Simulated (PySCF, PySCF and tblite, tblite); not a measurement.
**C₆H₁₁+: a path driven as a shift of bonds, and NMR exchange**

How fast is a shift of bonds in C₆H₁₁+ (`C[C+]1CCCC1`), and when do the exchanging lines merge?

Computed with tblite 0.8.0 (tight binding) and PySCF 2.14.0 (DFT, with response routines of our own); each step states its level. Atoms count from 0 throughout.

## (1) The molecule as given

17 atoms, charge 1, multiplicity 1; geometry from: force field or distance geometry start.

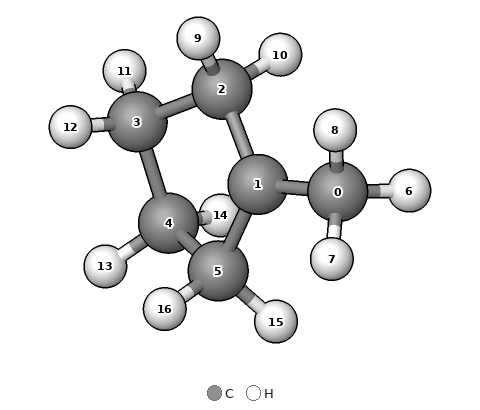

The starting geometry (carbon grey, hydrogen white), atoms numbered.

## (2) GFN2-xTB relaxation, start minimum

What the job is given:

```
{"job": {"xc": "GFN2-xTB", "basis": "xTB", "kind": "relax"}, "charge": 1, "multiplicity": 1}
C     -2.145800     0.441500    -0.236400
C     -0.702100     0.192700    -0.223400
C      0.298800     1.106100     0.424900
C      1.616200     0.444700     0.085200
C      1.285600    -1.052400     0.073400
C     -0.094800    -1.124600    -0.588000
H     -2.615200     0.104900     0.691300
H     -2.620800    -0.075200    -1.067300
H     -2.353600     1.509800    -0.350700
H      0.236600     2.121000     0.016600
H      0.124700     1.146000     1.502000
H      2.389700     0.673000     0.828300
H      1.967900     0.762200    -0.882500
H      2.038800    -1.632600    -0.484500
H      1.237400    -1.433800     1.092000
H     -0.665900    -1.973600    -0.195000
H     -0.004500    -1.197600    -1.670900
```

Started as:

```bash
$ OMP_NUM_THREADS=1 python ens_run.py task.json out
```

This one command runs the whole study; its stages follow in the order run.

The log of the run:

```text
step      E/eV     max force
  0    -489.63651    1.977
  1    -489.76267    0.786
  2    -489.81034    0.527
  3    -489.83624    0.428
  4    -489.84980    0.270
  5    -489.85657    0.228
  6    -489.86427    0.188
  7    -489.86928    0.181
  8    -489.87224    0.148
  9    -489.87421    0.150
 10    -489.87577    0.095
 11    -489.87687    0.074
 12    -489.87757    0.061
 13    -489.87808    0.053
 14    -489.87856    0.058
 15    -489.87899    0.051
 16    -489.87929    0.049
 17    -489.87950    0.042
 18    -489.87968    0.036
 19    -489.87985    0.029
 20    -489.87997    0.023
 21    -489.88005    0.024
 22    -489.88012    0.023
 23    -489.88019    0.021
 24    -489.88025    0.017
 25    -489.88030    0.014
 26    -489.88032    0.013
 27    -489.88035    0.013
 28    -489.88038    0.013
 29    -489.88040    0.011
 30    -489.88042    0.009
 31    -489.88043    0.009
 32    -489.88044    0.007
 33    -489.88045    0.007
 34    -489.88046    0.007
 35    -489.88047    0.007
 36    -489.88048    0.009
 37    -489.88049    0.010
 38    -489.88051    0.010
 39    -489.88053    0.013
 40    -489.88056    0.015
 41    -489.88060    0.014
 42    -489.88064    0.014
 43    -489.88067    0.013
 44    -489.88070    0.014
 45    -489.88073    0.017
 46    -489.88076    0.012
 47    -489.88078    0.009
 48    -489.88079    0.006
 49    -489.88080    0.006
 50    -489.88080    0.006
 51    -489.88081    0.005
 52    -489.88081    0.004
 53    -489.88081    0.003
```

Hardware: 1 thread of Arm Neoverse V1, shared host.

The energy fell by 0.244 eV, and the atoms moved 0.07 Å (root mean square).

## (3) Relaxed scan, to the middle

What the job is given:

```
{"job": {"xc": "GFN2-xTB", "basis": "xTB", "coordinate": [["d", [3, 2], 1], ["d", [3, 1], -1]], "kind": "drive"}, "charge": 1, "multiplicity": 1}
C     -2.131421     0.450764    -0.247887
C     -0.716914     0.167520    -0.148564
C      0.285890     1.091470     0.353362
C      1.644580     0.426697     0.097758
C      1.308773    -1.066825     0.083588
C     -0.102913    -1.096834    -0.514586
H     -2.611355     0.085796     0.670188
H     -2.610569    -0.104894    -1.054502
H     -2.353402     1.514349    -0.313376
H      0.183513     2.109836    -0.030166
H      0.109982     1.187616     1.436173
H      2.384284     0.680904     0.851401
H      2.029063     0.741447    -0.873046
H      2.021036    -1.650052    -0.492735
H      1.285279    -1.466713     1.097919
H     -0.703242    -1.979971    -0.286046
H     -0.029583    -1.079081    -1.614524
```

The log of the run:

```text
point  coordinate     E/eV
  0     -0.752     -489.80868
  1     -0.597     -489.55609
  2     -0.387     -489.28104
  3     -0.219     -489.13653
  4     -0.055     -488.96791
```

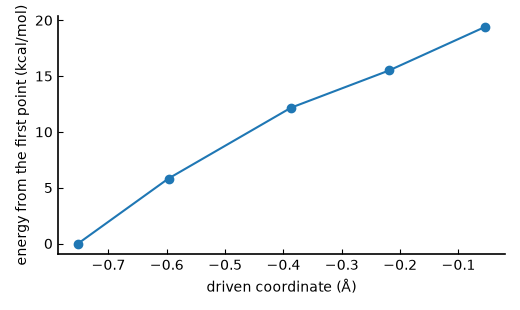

Energy along the scan.

## (4) Relaxed scan, from the middle, back

What the job is given:

```
{"job": {"xc": "GFN2-xTB", "basis": "xTB", "coordinate": [["d", [3, 2], 1], ["d", [3, 1], -1]], "kind": "drive"}, "charge": 1, "multiplicity": 1}
C     -1.611706     0.675371    -0.793592
C     -0.578133     0.116258     0.100535
C      0.059447     0.882534     1.099974
C      1.108781     0.504600    -0.181337
C      1.275346    -1.026692    -0.164953
C     -0.213759    -1.342787     0.031504
H     -2.574228     0.361649    -0.378994
H     -1.556467     0.267826    -1.801325
H     -1.601526     1.762422    -0.829511
H     -0.162767     1.936695     1.182590
H      0.449238     0.420097     1.995268
H      1.979320     1.049763     0.202804
H      0.928694     0.937658    -1.167159
H      1.685593    -1.407282    -1.097101
H      1.902904    -1.368067     0.655597
H     -0.446682    -1.898649     0.938132
H     -0.670289    -1.848323    -0.815702
```

The log of the run:

```text
point  coordinate     E/eV
  0     -0.203     -489.12172
  1     -0.299     -489.21068
  2     -0.397     -489.29494
  3     -0.512     -489.41346
  4     -0.653     -489.63487
  5     -0.732     -489.78033
  6     -0.794     -489.85390
  7     -0.855     -489.88048
```

Hardware: 1 thread of Arm Neoverse V1, shared host.

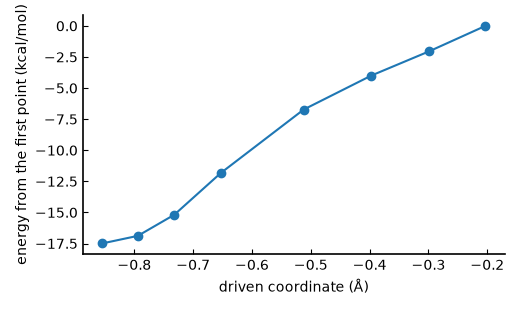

Energy along the scan.

## (5) Relaxed scan, from the middle, on

job is that of step 4.

The log of the run:

```text
point  coordinate     E/eV
  0     -0.000     -488.90597
  1      0.111     -488.77972
  2      0.221     -488.64209
  3      0.331     -488.49400
  4      0.442     -488.34051
  5      0.559     -488.17822
  6      0.682     -488.02066
  7      0.850     -487.89580
```

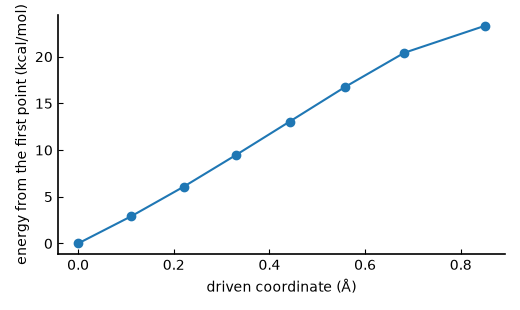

Energy along the scan.

## (6) Nudged elastic band, leg 1

What the job is given:

```
{"job": {"xc": "GFN2-xTB", "basis": "xTB", "kind": "neb"}, "charge": 1, "multiplicity": 1}
C     -2.130333     0.468348    -0.260728
C     -0.718671     0.173731    -0.154245
C      0.285493     1.087694     0.361827
C      1.642124     0.417418     0.111612
C      1.296822    -1.073628     0.088458
C     -0.108432    -1.091543    -0.525918
H     -2.635228     0.024651     0.607780
H     -2.589131    -0.020729    -1.121493
H     -2.349767     1.534035    -0.250723
H      0.189717     2.109916    -0.013416
H      0.101318     1.175554     1.444123
H      2.378761     0.664198     0.870664
H      2.033564     0.734550    -0.855575
H      2.011408    -1.660613    -0.481091
H      1.258386    -1.475710     1.101433
H     -0.714650    -1.974052    -0.311712
H     -0.020574    -1.064353    -1.624468
```

The log of the run:

```text
image   E - E0 / eV
  0       0.0000
  1       0.4429
  2      11.6407
  3       1.7422
  4       0.4098
  5       0.1077
  6      -0.0000
```

Hardware: 1 thread of Arm Neoverse V1, shared host.

The run did not converge, so its numbers are no properties of the molecule.

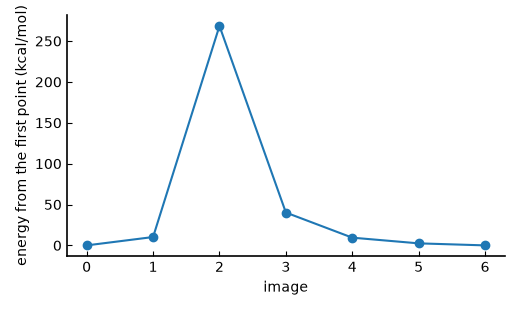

Energy along the band.

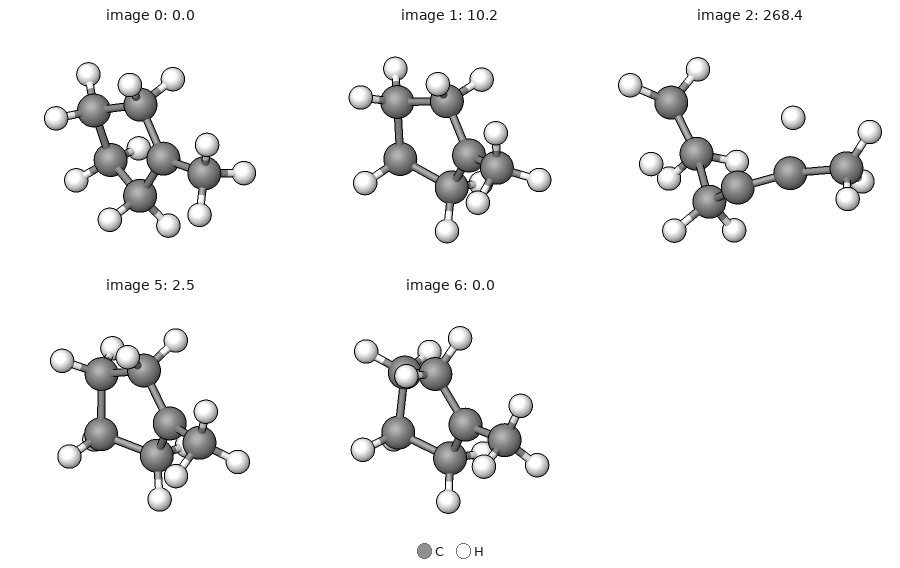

Images along the band, with energies in kcal/mol.

## (7) Saddle search, leg 1

What the job is given:

```
{"job": {"xc": "GFN2-xTB", "basis": "xTB", "kind": "saddle"}, "charge": 1, "multiplicity": 1}
C     -1.406332     0.750535    -0.776493
C     -0.367857     0.322513     0.236939
C     -0.405348     0.936014     1.479238
C      1.163567     0.321036    -0.357758
C      1.329401    -1.178724    -0.399088
C     -0.047846    -1.242526     0.247309
H     -2.405180     0.518179    -0.411395
H     -1.266021     0.240974    -1.726032
H     -1.362432     1.823810    -0.951237
H     -1.101405     1.733466     1.702295
H      0.272805     0.650953     2.273253
H      1.846975     0.853348     0.294818
H      1.082464     0.809442    -1.324719
H      1.387392    -1.606290    -1.394737
H      2.137350    -1.571022     0.211075
H     -0.049654    -1.637181     1.258166
H     -0.807879    -1.724529    -0.361637
```

The log of the run:

```text
step      E/eV     max force
  0    -487.89580   0.0878
  1    -487.90112   0.0676
  2    -487.90665   0.1265
  3    -487.90368   0.0262
  4    -487.90742   0.0413
  5    -487.91083   0.0411
  6    -487.91463   0.0403
  7    -487.91630   0.1096
  8    -487.91605   0.0132
  9    -487.91696   0.0337
 10    -487.91658   0.0073
 11    -487.91701   0.0067
 12    -487.91707   0.0054
 13    -487.91707   0.0000
lowest wavenumbers (cm-1): -40.5 126.4 200.0 278.4 338.2 390.9
```

Point group Cs; 1 imaginary mode, 40i cm⁻¹, carried by H9, C1, C2. It was not shown to link both ends.

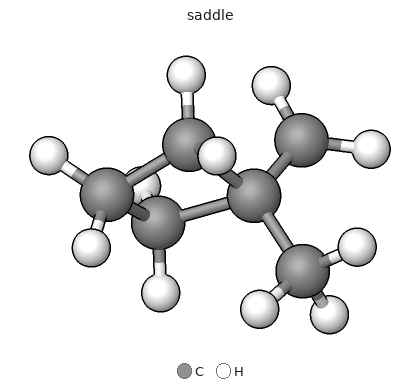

The saddle point.

## (8) DFT refinement, start: PBE0-D3(BJ)/def2-SVP

What the job is given:

```
{"job": {"xc": "PBE0", "basis": "def2-SVP", "kind": "refine"}, "charge": 1, "multiplicity": 1}
C     -2.131421     0.450764    -0.247887
C     -0.716914     0.167520    -0.148564
C      0.285890     1.091470     0.353362
C      1.644580     0.426697     0.097758
C      1.308773    -1.066825     0.083588
C     -0.102913    -1.096834    -0.514586
H     -2.611355     0.085796     0.670188
H     -2.610569    -0.104894    -1.054502
H     -2.353402     1.514349    -0.313376
H      0.183513     2.109836    -0.030166
H      0.109982     1.187616     1.436173
H      2.384284     0.680904     0.851401
H      2.029063     0.741447    -0.873046
H      2.021036    -1.650052    -0.492735
H      1.285279    -1.466713     1.097919
H     -0.703242    -1.979971    -0.286046
H     -0.029583    -1.079081    -1.614524
```

The log of the run:

```text
step      E/eV     max force
  0     -6381.86861   0.9000
  1     -6381.94263   0.2947
  2     -6381.94553   0.0800
  3     -6381.94616   0.0856
  4     -6381.94597   0.1332
  5     -6381.94680   0.0382
  6     -6381.94687   0.0329
  7     -6381.94697   0.0193
  8     -6381.94698   0.0052
```

Run time: 1.8 min. Hardware: 1 thread of Arm Neoverse V1, shared host; peak memory 0.58 GiB.

The energy fell by 0.078 eV, and the atoms moved 0.06 Å (root mean square).

**DFT refinement, saddle of leg 1: PBE0-D3(BJ)/def2-SVP**

What the job is given:

```
{"job": {"xc": "PBE0", "basis": "def2-SVP", "kind": "refine"}, "charge": 1, "multiplicity": 1}
C     -1.339376     0.695084    -0.823784
C     -0.343185     0.353253     0.261981
C     -0.485320     0.989187     1.480847
C      1.191003     0.311549    -0.280246
C      1.241531    -1.177416    -0.536974
C      0.001538    -1.219907     0.334557
H     -2.347875     0.431620    -0.511054
H     -1.119400     0.162184    -1.744523
H     -1.327443     1.762371    -1.034947
H     -1.263793     1.720047     1.653801
H      0.177650     0.787224     2.310723
H      1.880896     0.650096     0.486209
H      1.211631     0.960694    -1.151696
H      1.071629    -1.461270    -1.570745
H      2.111182    -1.699028    -0.153431
H      0.198617    -1.525625     1.357396
H     -0.859286    -1.740063    -0.078113
```

The log of the run:

```text
step      E/eV     max force
  0     -6379.71974   0.8051
  1     -6379.79214   0.2778
  2     -6379.79979   0.0746
  3     -6379.79909   0.0365
  4     -6379.79961   0.0377
  5     -6379.79918   0.0640
  6     -6379.79980   0.0191
  7     -6379.79983   0.0057
```

Wall time 1.7 min (1 thread of Arm Neoverse V1, shared host); peak memory 0.63 GiB.

The energy fell by 0.080 eV, and the atoms moved 0.05 Å (root mean square).

[end of part 1 of 2]
